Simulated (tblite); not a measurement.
# CH5BO2 (SMILES COBO) at 3 levels

Wanted: a comparison of 3 runs (GFN2-xTB, GFN1-xTB, IPEA1-xTB) of CH5BO2. The job is set up through a Python script.

Program for the calculation: tblite 0.8.0.

18 further runs of the same task are left out: 18 set aside as unsound or not needed.

## (1) Starting point

CH5BO2: 9 atoms, total charge 0, spin state singlet. SMILES: `COBO`. One bond was lengthened or shortened from a relaxed shape.

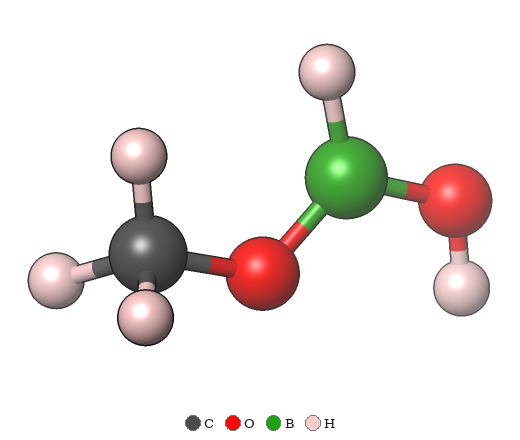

Viewed from a chosen angle; carbon dark grey, oxygen red, boron green, hydrogen pink.

## (2) Energy and gradient at GFN2-xTB (run 1)

Input file script.py:

```python
import json
import numpy as np
from tblite.interface import Calculator
from tblite.interface import symbols_to_numbers

geometry = """
C      0.405793     0.726058    -0.981753
O      0.010493     0.378958     0.326647
B     -0.010907    -0.909942     0.747247
O     -0.400607    -1.194342     2.014147
H      0.692093    -0.155642    -1.561953
H      1.255393     1.410558    -0.930553
H     -0.544800     1.307500    -1.561700
H      0.307893    -1.814242     0.028047
H     -0.634907    -0.402142     2.507847
"""
lines = [l.split() for l in geometry.strip().splitlines()]
symbols = [l[0] for l in lines]
numbers = np.array(symbols_to_numbers(symbols))
positions = np.array([l[1:4] for l in lines], float) / 0.5291772

calc = Calculator("GFN2-xTB", numbers, positions, charge=0, uhf=0)
calc.set("accuracy", 0.1)
wfn = calc.singlepoint()

print(f"Total energy: {wfn.get('energy'):.8f} Eh")
eps = np.atleast_2d(wfn.get("orbital-energies")) * 27.211386
occ = np.atleast_2d(wfn.get("orbital-occupations"))
filled = occ.sum(axis=0) if eps.shape[0] == 1 else occ[0]
homo = np.nonzero(filled > 0.5)[0].max()
print(f"HOMO {eps[0, homo]:.4f} eV")
if homo + 1 < eps.shape[1]:
    print(f"LUMO {eps[0, homo + 1]:.4f} eV, gap {eps[0, homo + 1] - eps[0, homo]:.4f} eV")
mu = wfn.get("dipole") * 2.541746
print(f"Dipole moment: {np.linalg.norm(mu):.4f} D, components " + " ".join(f"{c:.4f}" for c in mu))
q = wfn.get("charges")
g = wfn.get("gradient")
print("atom     charge      dE/dx        dE/dy        dE/dz   (Eh/bohr)")
for i, s in enumerate(symbols):
    print(f"{s:<2}{i + 1:<3} {q[i]:9.4f} {g[i, 0]:12.7f} {g[i, 1]:12.7f} {g[i, 2]:12.7f}")
print(f"gradient norm {np.linalg.norm(g):.6f} Eh/bohr")
out = {k: np.asarray(wfn.get(k)).tolist() for k in ("energy", "gradient", "charges", "dipole", "orbital-energies", "orbital-occupations")}
out.update(symbols=symbols, positions=(positions * 0.529177210903).tolist())
json.dump(out, open("results.json", "w"))
```

Launch:

```
python script.py
```

What it wrote:

```text
------------------------------------------------------------
  cycle        total energy    energy error   density error
------------------------------------------------------------
      1     -13.93795724811  -1.4035853E+01   2.9702283E-01
      2     -14.10993630556  -1.7197906E-01   1.5937617E-01
      3     -14.11771374650  -7.7774409E-03   5.6748577E-02
      4     -14.12218137398  -4.4676275E-03   1.8788352E-02
      5     -14.12398467906  -1.8033051E-03   8.9973607E-03
      6     -14.12424172251  -2.5704345E-04   1.9732985E-03
      7     -14.12424837875  -6.6562421E-06   5.7182162E-04
      8     -14.12424748270   8.9604759E-07   3.3591052E-04
      9     -14.12424856419  -1.0814822E-06   1.2269731E-04
     10     -14.12424869886  -1.3467148E-07   2.4904864E-05
     11     -14.12424869849   3.6754066E-10   8.9796243E-06
     12     -14.12424869914  -6.4989969E-10   1.8506749E-06
------------------------------------------------------------

 total:                                   0.004 sec
Total energy: -14.12424870 Eh
HOMO -11.6967 eV
LUMO -4.4024 eV, gap 7.2943 eV
Dipole moment: 1.8532 D, components 0.1799 1.7103 -0.6905
atom     charge      dE/dx        dE/dy        dE/dz   (Eh/bohr)
C 1      0.0407    0.0375308   -0.0214128    0.0165064
O 2     -0.3450   -0.0013085    0.0005733    0.0093165
B 3      0.4288    0.0004447    0.0069046   -0.0016105
O 4     -0.4543   -0.0026690   -0.0069265    0.0092069
H 5      0.0424    0.0039301   -0.0025650    0.0004560
H 6      0.0576    0.0040295   -0.0016079    0.0002343
H 7      0.0291   -0.0444065    0.0274323   -0.0275365
H 8     -0.1100    0.0028437   -0.0055717   -0.0070809
H 9      0.3107   -0.0003948    0.0031736    0.0005079
gradient norm 0.077732 Eh/bohr
```

It took 0.25 s on 1 thread of Intel Xeon at 2.70GHz, shared host.

## (3) Energy and forces at GFN1-xTB (run 2)

Input file run.py:

```python
import json
import numpy as np
from tblite.interface import Calculator

symbols = ["C", "O", "B", "O", "H", "H", "H", "H", "H"]
numbers = np.array([6, 8, 5, 8, 1, 1, 1, 1, 1])
positions = np.array([
    [0.405793, 0.726058, -0.981753],
    [0.010493, 0.378958, 0.326647],
    [-0.010907, -0.909942, 0.747247],
    [-0.400607, -1.194342, 2.014147],
    [0.692093, -0.155642, -1.561953],
    [1.255393, 1.410558, -0.930553],
    [-0.544800, 1.307500, -1.561700],
    [0.307893, -1.814242, 0.028047],
    [-0.634907, -0.402142, 2.507847],
]) / 0.52917721  # angstrom to bohr

calculator = Calculator("GFN1-xTB", numbers, positions, charge=0, uhf=0)
calculator.set("accuracy", 0.1)
sp = calculator.singlepoint()

print(f"total energy: {sp.get('energy') * 627.5095:.8f} kcal/mol")
eps = np.atleast_2d(sp.get("orbital-energies")) * 27.211386
occ = np.atleast_2d(sp.get("orbital-occupations"))
filled = occ.sum(axis=0) if eps.shape[0] == 1 else occ[0]
homo = np.nonzero(filled > 0.5)[0].max()
print(f"HOMO {eps[0, homo]:.4f} eV")
if homo + 1 < eps.shape[1]:
    print(f"LUMO {eps[0, homo + 1]:.4f} eV, gap {eps[0, homo + 1] - eps[0, homo]:.4f} eV")
mu = sp.get("dipole") * 2.541746
print(f"Dipole moment: {np.linalg.norm(mu):.4f} D, components " + " ".join(f"{c:.4f}" for c in mu))
q = sp.get("charges")
g = sp.get("gradient")
print("atom     charge      dE/dx        dE/dy        dE/dz   (Eh/bohr)")
for i, s in enumerate(symbols):
    print(f"{s:<2}{i + 1:<3} {q[i]:9.4f} {g[i, 0]:12.7f} {g[i, 1]:12.7f} {g[i, 2]:12.7f}")
print(f"gradient norm {np.linalg.norm(g):.6f} Eh/bohr")
out = {k: np.asarray(sp.get(k)).tolist() for k in ("energy", "gradient", "charges", "dipole", "orbital-energies", "orbital-occupations")}
out.update(symbols=symbols, positions=(positions * 0.529177210903).tolist())
json.dump(out, open("results.json", "w"))
```

Launch:

```
python run.py
```

What it wrote:

```text
------------------------------------------------------------
  cycle        total energy    energy error   density error
------------------------------------------------------------
      1     -15.49664075060  -1.5610462E+01   6.1835383E-01
      2     -15.67145214489  -1.7481139E-01   3.2265186E-01
      3     -15.67624067621  -4.7885313E-03   1.2183656E-01
      4     -15.67652591257  -2.8523635E-04   4.3603813E-02
      5     -15.67973237865  -3.2064661E-03   4.7610661E-03
      6     -15.67975793994  -2.5561289E-05   1.6351852E-03
      7     -15.67976156537  -3.6254303E-06   1.2541754E-04
      8     -15.67976156192   3.4493883E-09   1.0942091E-04
      9     -15.67976157766  -1.5745586E-08   2.9608072E-05
     10     -15.67976157917  -1.5078925E-09   8.5084991E-06
     11     -15.67976157924  -6.9304562E-11   3.6477676E-06
     12     -15.67976157926  -2.0131452E-11   1.1962066E-06
------------------------------------------------------------

 total:                                   0.003 sec
total energy: -9839.19934872 kcal/mol
HOMO -12.3900 eV
LUMO -4.6394 eV, gap 7.7507 eV
Dipole moment: 2.1693 D, components 0.2809 1.8556 -1.0880
atom     charge      dE/dx        dE/dy        dE/dz   (Eh/bohr)
C 1      0.1845    0.0437500   -0.0277488    0.0198677
O 2     -0.4724   -0.0002589   -0.0115605    0.0097562
B 3      0.5466   -0.0013478    0.0177169    0.0007400
O 4     -0.5600    0.0002170   -0.0049666    0.0000781
H 5      0.0181    0.0024888    0.0003255    0.0018069
H 6      0.0270    0.0016187   -0.0026825    0.0012378
H 7      0.0100   -0.0479948    0.0295528   -0.0292014
H 8     -0.1072    0.0012231   -0.0022708   -0.0029799
H 9      0.3534    0.0003039    0.0016340   -0.0013054
gradient norm 0.087859 Eh/bohr
```

It took 0.19 s on 1 thread of Intel Xeon at 2.70GHz, shared host.

## (4) Energy and forces at IPEA1-xTB (run 3)

Input file calc.py:

```python
import json
import numpy as np
from tblite.interface import Calculator

symbols = ["C", "O", "B", "O", "H", "H", "H", "H", "H"]
numbers = np.array([6, 8, 5, 8, 1, 1, 1, 1, 1])
positions = np.array([  # bohr
    [0.766838, 1.372051, -1.855244],
    [0.019829, 0.716127, 0.617273],
    [-0.020611, -1.719541, 1.412092],
    [-0.757038, -2.256979, 3.806186],
    [1.307866, -0.294121, -2.951663],
    [2.372349, 2.665568, -1.758490],
    [-1.029523, 2.470817, -2.951185],
    [0.581833, -3.428421, 0.053001],
    [-1.199800, -0.759938, 4.739144],
])

calculator = Calculator("IPEA1-xTB", numbers, positions, charge=0, uhf=0)
calculator.set("verbosity", 0)
calculator.set("accuracy", 0.1)
calculator.add("spin-polarization", 1.0)
res = calculator.singlepoint()

print(f"E(total): {res.get('energy'):.8f} Eh")
eps = np.atleast_2d(res.get("orbital-energies")) * 27.211386
occ = np.atleast_2d(res.get("orbital-occupations"))
filled = occ.sum(axis=0) if eps.shape[0] == 1 else occ[0]
homo = np.nonzero(filled > 0.5)[0].max()
print(f"HOMO {eps[0, homo]:.4f} eV")
if homo + 1 < eps.shape[1]:
    print(f"LUMO {eps[0, homo + 1]:.4f} eV, gap {eps[0, homo + 1] - eps[0, homo]:.4f} eV")
mu = res.get("dipole") * 2.541746
print(f"dipole: {np.linalg.norm(mu):.4f} D, components " + " ".join(f"{c:.4f}" for c in mu))
q = res.get("charges")
g = res.get("gradient")
print("atom     charge      dE/dx        dE/dy        dE/dz   (Eh/bohr)")
for i, s in enumerate(symbols):
    print(f"{s:<2}{i + 1:<3} {q[i]:9.4f} {g[i, 0]:12.7f} {g[i, 1]:12.7f} {g[i, 2]:12.7f}")
print(f"gradient norm {np.linalg.norm(g):.6f} Eh/bohr")
out = {k: np.asarray(res.get(k)).tolist() for k in ("energy", "gradient", "charges", "dipole", "orbital-energies", "orbital-occupations")}
out.update(symbols=symbols, positions=(positions * 0.529177210903).tolist())
json.dump(out, open("results.json", "w"))
```

Launch:

```
python calc.py
```

What it wrote:

```text
E(total): -16.39438277 Eh
HOMO -13.2859 eV
LUMO -6.5675 eV, gap 6.7183 eV
dipole: 2.3592 D, components 0.2478 2.1412 -0.9591
atom     charge      dE/dx        dE/dy        dE/dz   (Eh/bohr)
C 1      0.0427    0.0589490   -0.0440774    0.0328771
O 2     -0.2279   -0.0013375    0.0052490    0.0116918
B 3      0.0666    0.0035870    0.0102382   -0.0134709
O 4     -0.2918   -0.0059052   -0.0088638    0.0203219
H 5      0.0540    0.0037461   -0.0034569    0.0019176
H 6      0.0548    0.0039653   -0.0007656    0.0014346
H 7      0.0441   -0.0675181    0.0425195   -0.0416221
H 8      0.0042    0.0009381    0.0000510   -0.0023891
H 9      0.2533    0.0035752   -0.0008939   -0.0107610
gradient norm 0.125592 Eh/bohr
```

It took 0.17 s on 1 thread of Intel Xeon at 2.70GHz, shared host.

## (5) Overview of the runs

```
run      level  spin polarization  energy (Eh)  dipole moment (D)  HOMO energy (eV)  LUMO energy (eV)  wall time
  1   GFN2-xTB                  –   -14.124249               1.85            -11.70             -4.40     0.25 s
  2   GFN1-xTB                  –   -15.679762               2.17            -12.39             -4.64     0.19 s
  3  IPEA1-xTB                  1   -16.394383               2.36            -13.29             -6.57     0.17 s
```

## (6) What came out

| quantity | value |
| --- | --- |
| run 3: total energy | -16.39438 Eh |
| run 3: dipole moment | 2.36 D |
| run 3: HOMO energy | -13.29 eV |
| run 3: LUMO energy | -6.57 eV |
| run 3: HOMO–LUMO gap | 6.72 eV |
| run 3: largest force on an atom | 4.628 eV/Å |

**Reading.** The dipole moment (its size) runs from 1.85 D (GFN2-xTB) to 2.36 D (IPEA1-xTB). The HOMO–LUMO gap runs from 6.72 eV (IPEA1-xTB) to 7.75 eV (GFN1-xTB). Force-field and semi-empirical energies have zeros of their own, so their totals don't compare. All runs together took 0.61 s, the longest 0.25 s.
